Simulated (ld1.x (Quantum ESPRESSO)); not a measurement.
# Probing ld1.x with odd inputs (Ir, ultrasoft)

Aim: generate and test a potential, then make single odd or senseless changes to its input and see how the program answers each.

Method: ld1.x (Quantum ESPRESSO) 7.5, PBEsol, non-relativistic.

13 further runs of the same task are left out: 9 that didn't finish, 4 set aside as unsound or not needed.

### 1 Starting point

The settings as typed:

```json
{
  "element": "iridium (Ir, Z = 77)",
  "type": "ultrasoft",
  "frozen core": "[Xe] 4f14",
  "valence charge": "9",
  "reference configuration": "5d6 6s0 6p0 (charge +3)",
  "partial waves": "6s (bound, empty): rcut 1.95, rcutus 2.35 bohr; 6s channel at -1.75 Ry: rcut 1.95, rcutus 2.35 bohr; 6p (bound, empty): rcut 2.55, rcutus 3.00 bohr; 6p channel at -0.7 Ry: rcut 2.55, rcutus 3.00 bohr; 5d (bound): rcut 1.65, rcutus 2.00 bohr; 5d channel at -1.45 Ry: rcut 1.65, rcutus 2.00 bohr",
  "local potential": "all-electron potential smoothed inside 2.60 bohr (lloc = -1)",
  "core correction": "not asked for",
  "augmentation charge": "PSQ, inside the norm-conserving radii"
}
```

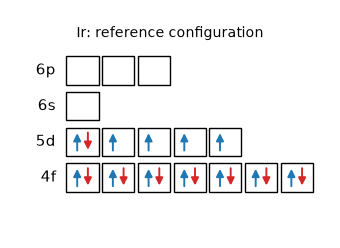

The outer shells as boxes. The arrows follow Hund's rule for the drawing; the calculation itself is spin-unpolarised.

An earlier all-electron run gives the scale for the radii.

All-electron outer shells of the reference configuration (PBEsol, non-relativistic, ld1.x):

```
shell  level (eV)  outermost node (bohr)  outermost maximum (bohr)
   5p      -81.34                   0.56                      1.04
   5d      -37.87                   0.59                      1.26
   6s      -28.03                   1.27                      2.35
   6p      -21.64                   1.40                      2.70
   5f       -9.91                   0.71                      3.56
```

### 2 The input that generates

The input, Ir.in:

```
 &input
   title='Ir', zed=77., rel=0, dft='PBESOL', iswitch=3,
   config='[Xe] 4f14 5d6 6s0 6p0',
   nld=3, rlderiv=3.25, eminld=-5.0, emaxld=5.0, deld=0.02
 /
 &inputp
   pseudotype=3, tm=.true., lloc=-1, rcloc=2.60,
   nlcc=.false.,
   which_augfun='PSQ', rmatch_augfun_nc=.true.,
   file_pseudopw='Ir.UPF', file_wfcaegen='ae.wfc', file_wfcncgen='nc.wfc', file_beta='beta', file_chi='chi', file_wfcusgen='us.wfc'
 /
6
6S  1  0   0.00   0.00  1.95  2.35  0.0
6S  1  0   0.00  -1.75  1.95  2.35  0.0
6P  2  1   0.00   0.00  2.55  3.00  0.0
6P  2  1   0.00  -0.70  2.55  3.00  0.0
5D  3  2   6.00   0.00  1.65  2.00  0.0
5D  3  2   0.00  -1.45  1.65  2.00  0.0
 &test
   configts(1)='5d6 6s0 6p0'
 /
```

Started as:

```
$ ld1.x < Ir.in > Ir.out
```

What the program wrote to Ir.out (without the banner and most projector matrices):

```text
     Program LD1 v.7.5
     --------------------------- All-electron run ----------------------------

     Ir

     atomic number is 77.00
     dft =PBESOL   lsd =0 sic =0 latt =0  beta=0.20 tr2=1.0E-14
     Exchange-correlation= PBESOL
                           (   1   4  10   8   0   0   0)
     mesh =1277 r(mesh) = 100.10249 a.u. xmin = -7.00 dx = 0.01250
     1 Ry =  13.60569312 eV

     n l     nl                  e(Ry)          e(Ha)          e(eV)
     1 0     1S 1( 2.00)     -5091.8480     -2545.9240    -69278.1214
     2 0     2S 1( 2.00)      -846.8410      -423.4205    -11521.8587
     2 1     2P 1( 6.00)      -813.3926      -406.6963    -11066.7705
     3 0     3S 1( 2.00)      -198.1714       -99.0857     -2696.2587
     3 1     3P 1( 6.00)      -182.4922       -91.2461     -2482.9329
     4 0     4S 1( 2.00)       -42.8997       -21.4498      -583.6801
     4 1     4P 1( 6.00)       -36.2214       -18.1107      -492.8177
     3 2     3D 1(10.00)      -153.2233       -76.6116     -2084.7091
     5 0     5S 1( 2.00)        -8.0445        -4.0223      -109.4511
     5 1     5P 1( 6.00)        -5.9783        -2.9892       -81.3390
     4 2     4D 1(10.00)       -23.9781       -11.9891      -326.2392
     4 3     4F 1(14.00)        -7.7214        -3.8607      -105.0545
     5 2     5D 1( 6.00)        -2.7833        -1.3916       -37.8685
     6 0     6S 1( 0.00)        -2.0605        -1.0303       -28.0346
     6 1     6P 1( 0.00)        -1.5904        -0.7952       -21.6390

     final scf error:  8.6E-15 reached in  34 iterations

     Etot =  -33607.042121 Ry,  -16803.521060 Ha, -457247.101866 eV

     Ekin =   33597.975434 Ry,   16798.987717 Ha,  457123.743314 eV
     Encl =  -79871.829196 Ry,  -39935.914598 Ha,-1086711.597212 eV
     Eh   =   13311.364574 Ry,    6655.682287 Ha,  181110.341438 eV
     Exc  =    -644.552933 Ry,    -322.276466 Ha,   -8769.589406 eV

     normalization and overlap integrals

     s(1S/1S) =  1.000000  <r> =   0.0197  <r2> =    0.0005  r(max) =   0.0130
     s(2S/2S) =  1.000000  <r> =   0.0829  <r2> =    0.0081  r(max) =   0.0711
     s(2P/2P) =  1.000000  <r> =   0.0701  <r2> =    0.0060  r(max) =   0.0554
     s(3S/3S) =  1.000000  <r> =   0.2099  <r2> =    0.0502  r(max) =   0.1957
     s(3P/3P) =  1.000000  <r> =   0.2001  <r2> =    0.0463  r(max) =   0.1838
     s(4S/4S) =  1.000000  <r> =   0.4646  <r2> =    0.2432  r(max) =   0.4355
     s(4P/4P) =  1.000000  <r> =   0.4698  <r2> =    0.2505  r(max) =   0.4355
     s(3D/3D) =  1.000000  <r> =   0.1750  <r2> =    0.0358  r(max) =   0.1432
     s(5S/5S) =  1.000000  <r> =   1.0727  <r2> =    1.2898  r(max) =   0.9814
     s(5P/5P) =  1.000000  <r> =   1.1676  <r2> =    1.5382  r(max) =   1.0447
     s(4D/4D) =  1.000000  <r> =   0.4809  <r2> =    0.2671  r(max) =   0.4301
     s(4F/4F) =  1.000000  <r> =   0.5209  <r2> =    0.3302  r(max) =   0.3891
     s(5D/5D) =  1.000000  <r> =   1.5203  <r2> =    2.6687  r(max) =   1.2601
     s(6S/6S) =  1.000000  <r> =   2.6022  <r2> =    7.5474  r(max) =   2.3542
     s(6P/6P) =  1.000000  <r> =   2.9996  <r2> =   10.0435  r(max) =   2.7012

     ------------------------ End of All-electron run ------------------------

     --------------------- Generating US pseudopotential ---------------------

      Generating local potential from pseudized AE potential:
      Matching radius rcloc =   2.6000

      Local pseudo, rcloc= 2.602 Estimated cut-off energy=     3.38 Ry
      Wfc-us  6S rcutus= 2.354  Estimated cut-off energy=     8.00 Ry
      Wfc-us  6S rcutus= 2.354  Estimated cut-off energy=     8.40 Ry
      Wfc-us  6P rcutus= 3.023  Estimated cut-off energy=     8.46 Ry
      Wfc-us  6P rcutus= 3.023  Estimated cut-off energy=    10.58 Ry
      Wfc-us  5D rcutus= 1.976  Estimated cut-off energy=    30.20 Ry
      Wfc-us  5D rcutus= 1.976  Estimated cut-off energy=    42.15 Ry

     Q pseudized with Bessel functions
     Expected ecutrho=     183.8011 due to l1=  2   l2=  2

     ------------------- End of pseudopotential generation -------------------

     [... the all-electron block is printed once more ...]


     Computing logarithmic derivative in   3.23803
     Computing logarithmic derivative in   3.23803
     Computing the partial wave expansion
     R is outside the sphere for l=    0 j= 0.00
     R is outside the sphere for l=    0 j= 0.00
     R is outside the sphere for l=    1 j= 0.00
     R is outside the sphere for l=    1 j= 0.00
     R is outside the sphere for l=    2 j= 0.00
     R is outside the sphere for l=    2 j= 0.00

     ---------------------- Testing the pseudopotential ----------------------

     Ir

     atomic number is 77.00   valence charge is  9.00
     dft =PBESOL   lsd =0 sic =0 latt =0  beta=0.20 tr2=1.0E-14
     mesh =1277 r(mesh) = 100.10249 xmin = -7.00 dx = 0.01250

     n l     nl             e AE (Ry)        e PS (Ry)    De AE-PS (Ry)
     3 2     5D   1( 6.00)       -2.78328       -2.78328        0.00000
     1 0     6S   1( 0.00)       -2.06051       -2.06051        0.00000
     2 1     6P   1( 0.00)       -1.59044       -1.59044        0.00000

     eps = 7.8E-16  iter =  1

     Etot =  -33607.042121 Ry,  -16803.521060 Ha, -457247.101866 eV
     Etotps =   -37.219977 Ry,     -18.609988 Ha,    -506.403580 eV

     Ekin =      23.931365 Ry,      11.965683 Ha,     325.602809 eV
     Encl =     -72.183818 Ry,     -36.091909 Ha,    -982.110883 eV
     Ehrt =      22.115497 Ry,      11.057749 Ha,     300.896672 eV
     Ecxc =      -5.294039 Ry,      -2.647019 Ha,     -72.029068 eV
     Epseu=      -5.788982 Ry,      -2.894491 Ha,     -78.763110 eV

     ---------------------- End of pseudopotential test ----------------------
```

It took 2.2 s on 1 thread, shared host. (Generation and the later configuration tests together.)

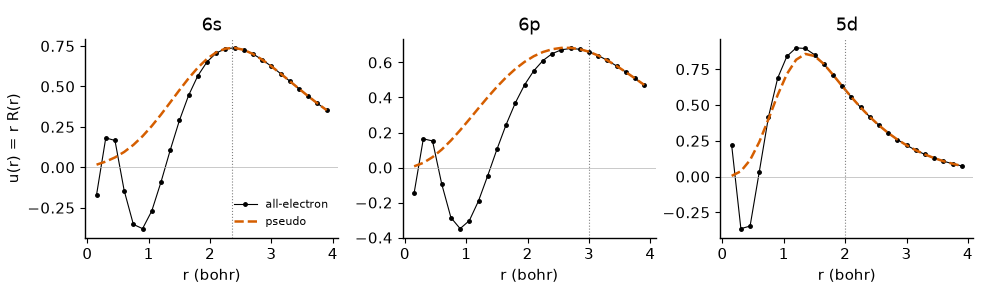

Bound waves of the atom and their pseudo partners (6s, 6p, 5d), with the matching radii dotted. The curves join 26 sampled radii, too few to resolve the innermost nodes.

### 3 Testing the new file in other configurations

The input, Ir.test.in:

```
 &input
   title='Ir', zed=77., rel=0, dft='PBESOL', iswitch=2,
   config='[Xe] 4f14 5d6 6s0 6p0'
 /
 &test
   file_pseudo='Ir.UPF', nconf=8,
   configts(1)='5d6 6s0 6p0',
   configts(2)='5d7 6s2 6p0',
   configts(3)='5d7 6s1 6p0',
   configts(4)='5d7 6s0 6p0',
   configts(5)='5d7 6s0 6p1',
   configts(6)='5d6 6s2 6p1',
   configts(7)='5d7 6s1.5 6p0',
   configts(8)='5d7 6s0 6p2'
 /
```

Started as:

```
$ ld1.x < Ir.test.in > Ir.test.out
```

Ir.test.out, the pseudopotential blocks:

```text
     ---------------------- Testing the pseudopotential ----------------------

     Ir

     atomic number is 77.00   valence charge is  9.00
     dft =PBESOL   lsd =0 sic =0 latt =0  beta=0.20 tr2=1.0E-14
     mesh =1277 r(mesh) = 100.10249 xmin = -7.00 dx = 0.01250

     n l     nl             e AE (Ry)        e PS (Ry)    De AE-PS (Ry)
     3 2     5D   1( 6.00)       -2.78328       -2.78328       -0.00000
     1 0     6S   1( 0.00)       -2.06051       -2.06051       -0.00000
     2 1     6P   1( 0.00)       -1.59044       -1.59044       -0.00000

     eps = 1.4E-15  iter =  1

     Etot =  -33607.042121 Ry,  -16803.521060 Ha, -457247.101869 eV
     Etotps =   -37.219977 Ry,     -18.609988 Ha,    -506.403580 eV

     Ekin =      23.931365 Ry,      11.965683 Ha,     325.602809 eV
     Encl =     -72.183818 Ry,     -36.091909 Ha,    -982.110883 eV
     Ehrt =      22.115497 Ry,      11.057749 Ha,     300.896672 eV
     Ecxc =      -5.294039 Ry,      -2.647019 Ha,     -72.029068 eV
     Epseu=      -5.788982 Ry,      -2.894491 Ha,     -78.763110 eV

     ---------------------- End of pseudopotential test ----------------------

     ---------------------- Testing the pseudopotential ----------------------

     Ir

     [...]
     n l     nl             e AE (Ry)        e PS (Ry)    De AE-PS (Ry)
     3 2     5D   1( 7.00)       -0.65809       -0.64319       -0.01490  !
     1 0     6S   1( 2.00)       -0.37602       -0.38196        0.00594  !
     2 1     6P   1( 0.00)       -0.10206       -0.10564        0.00357

     eps = 3.3E-15  iter = 27

     Etot =  -33611.067917 Ry,  -16805.533959 Ha, -457301.875620 eV
     Etotps =   -41.244331 Ry,     -20.622166 Ha,    -561.157717 eV
     dEtot_ae =      -4.025796 Ry
     dEtot_ps =      -4.024355 Ry,   Delta E=      -0.001442 Ry

     [...]
     ---------------------- End of pseudopotential test ----------------------

     ---------------------- Testing the pseudopotential ----------------------

     Ir

     [...]
     n l     nl             e AE (Ry)        e PS (Ry)    De AE-PS (Ry)
     3 2     5D   1( 7.00)       -1.21962       -1.20409       -0.01553  !
     1 0     6S   1( 1.00)       -0.85131       -0.85699        0.00568  !
     2 1     6P   1( 0.00)       -0.51206       -0.51785        0.00579  !

     eps = 7.8E-15  iter =  8

     Etot =  -33610.458756 Ry,  -16805.229378 Ha, -457293.587562 eV
     Etotps =   -40.629068 Ry,     -20.314534 Ha,    -552.786634 eV
     dEtot_ae =      -3.416635 Ry
     dEtot_ps =      -3.409092 Ry,   Delta E=      -0.007544 Ry

     [...]
     ---------------------- End of pseudopotential test ----------------------

     ---------------------- Testing the pseudopotential ----------------------

     Ir

     [...]
     n l     nl             e AE (Ry)        e PS (Ry)    De AE-PS (Ry)
     3 2     5D   1( 7.00)       -1.84851       -1.83029       -0.01822  !
     1 0     6S   1( 0.00)       -1.37035       -1.36997       -0.00038
     2 1     6P   1( 0.00)       -0.97436       -0.97721        0.00285

     eps = 2.4E-15  iter =  7

     Etot =  -33609.350917 Ry,  -16804.675459 Ha, -457278.514646 eV
     Etotps =   -39.517854 Ry,     -19.758927 Ha,    -537.667798 eV
     dEtot_ae =      -2.308796 Ry
     dEtot_ps =      -2.297878 Ry,   Delta E=      -0.010919 Ry

     [...]
     ---------------------- End of pseudopotential test ----------------------

     ---------------------- Testing the pseudopotential ----------------------

     Ir

     [...]
     n l     nl             e AE (Ry)        e PS (Ry)    De AE-PS (Ry)
     3 2     5D   1( 7.00)       -1.30522       -1.28862       -0.01660  !
     1 0     6S   1( 0.00)       -0.90790       -0.91090        0.00300
     2 1     6P   1( 1.00)       -0.56214       -0.56625        0.00411

     eps = 7.6E-16  iter =  9

     Etot =  -33610.116205 Ry,  -16805.058103 Ha, -457288.926918 eV
     Etotps =   -40.287109 Ry,     -20.143554 Ha,    -548.134038 eV
     dEtot_ae =      -3.074084 Ry
     dEtot_ps =      -3.067132 Ry,   Delta E=      -0.006952 Ry

     [...]
     ---------------------- End of pseudopotential test ----------------------

     ---------------------- Testing the pseudopotential ----------------------

     Ir

     [...]
     n l     nl             e AE (Ry)        e PS (Ry)    De AE-PS (Ry)
     3 2     5D   1( 6.00)       -0.95099       -0.93824       -0.01275  !
     1 0     6S   1( 2.00)       -0.51072       -0.51584        0.00512  !
     2 1     6P   1( 1.00)       -0.18884       -0.19130        0.00245

     eps = 6.9E-15  iter = 16

     Etot =  -33610.409083 Ry,  -16805.204541 Ha, -457292.911715 eV
     Etotps =   -40.602991 Ry,     -20.301496 Ha,    -552.431837 eV
     dEtot_ae =      -3.366962 Ry
     dEtot_ps =      -3.383015 Ry,   Delta E=       0.016053 Ry

     [...]
     ---------------------- End of pseudopotential test ----------------------

     ---------------------- Testing the pseudopotential ----------------------

     Ir

     [...]
     n l     nl             e AE (Ry)        e PS (Ry)    De AE-PS (Ry)
     3 2     5D   1( 7.00)       -0.92902       -0.91405       -0.01497  !
     1 0     6S   1( 1.50)       -0.60691       -0.61317        0.00625  !
     2 1     6P   1( 0.00)       -0.29835       -0.30344        0.00509  !

     eps = 6.9E-15  iter = 14

     Etot =  -33610.822823 Ry,  -16805.411412 Ha, -457298.540942 eV
     Etotps =   -40.996160 Ry,     -20.498080 Ha,    -557.781170 eV
     dEtot_ae =      -3.780702 Ry
     dEtot_ps =      -3.776183 Ry,   Delta E=      -0.004519 Ry

     [...]
     ---------------------- End of pseudopotential test ----------------------

     ---------------------- Testing the pseudopotential ----------------------

     Ir

     [...]
     n l     nl             e AE (Ry)        e PS (Ry)    De AE-PS (Ry)
     3 2     5D   1( 7.00)       -0.85074       -0.83275       -0.01799  !
     1 0     6S   1( 0.00)       -0.50060       -0.50253        0.00194
     2 1     6P   1( 2.00)       -0.19946       -0.20140        0.00193

     eps = 8.8E-15  iter = 17

     Etot =  -33610.491672 Ry,  -16805.245836 Ha, -457294.035403 eV
     Etotps =   -40.665684 Ry,     -20.332842 Ha,    -553.284816 eV
     dEtot_ae =      -3.449551 Ry
     dEtot_ps =      -3.445707 Ry,   Delta E=      -0.003844 Ry

     [...]
     ---------------------- End of pseudopotential test ----------------------
```

The tests as a table, with energies relative to 5d6 6s0 6p0.

| valence configuration | charge | ΔE all-electron (eV) | error AE − PS (meV) |
| --- | --- | --- | --- |
| 5d7 6s2 6p0 | 0 | -54.774 | -20 |
| 5d7 6s1 6p0 | +1 | -46.486 | -103 |
| 5d7 6s0 6p0 | +2 | -31.413 | -149 |
| 5d7 6s0 6p1 | +1 | -41.825 | -95 |
| 5d6 6s2 6p1 | 0 | -45.810 | +218 |
| 5d7 6s1.5 6p0 | +0.5 | -51.439 | -61 |
| 5d7 6s0 6p2 | 0 | -46.934 | -52 |

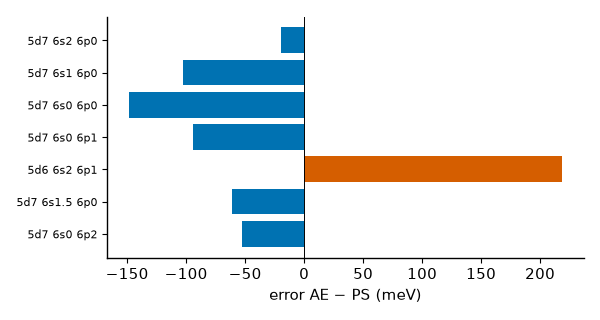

Error of the potential in each test configuration.

### 4 Does it scatter like the atom?

Taken from the files of the generation run. The phase is arctan(r·u′/u) with u = r·R, unwrapped, with energies in Ry. A pole is an energy at which the radial function vanishes at the test radius. The pseudo phase is shifted by a multiple of π to meet the all-electron one at the reference energy. Levels narrower than the energy grid can be missing from the poles. Where the grid stepped over a known ghost or core level, its pole and its step of π were put in at the level's energy. The last column is the largest difference on the grid between −1 and +1 Ry.

```tsv
channel	radius (bohr)	reference (Ry)	poles AE	poles PS	window around the reference with phases within 0.05 rad (Ry)	largest difference near zero (rad)
s	3.24	-2.06	-1.27, 4.54	-2.21, -1.27, 4.25	above -2.2	0.008
p	3.24	-1.59	-0.40	-0.40, 2.35	below 1.3	0.015
d	3.24	-2.78	-2.71, 1.41	-2.71, 1.42	below 4.0	0.000
```

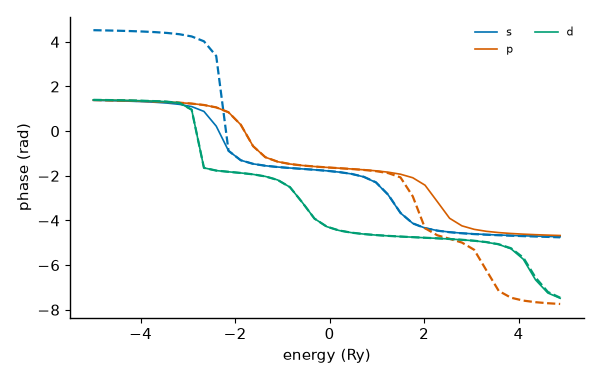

Phases by channel: all-electron solid, pseudo dashed.

[end of part 1 of 2]
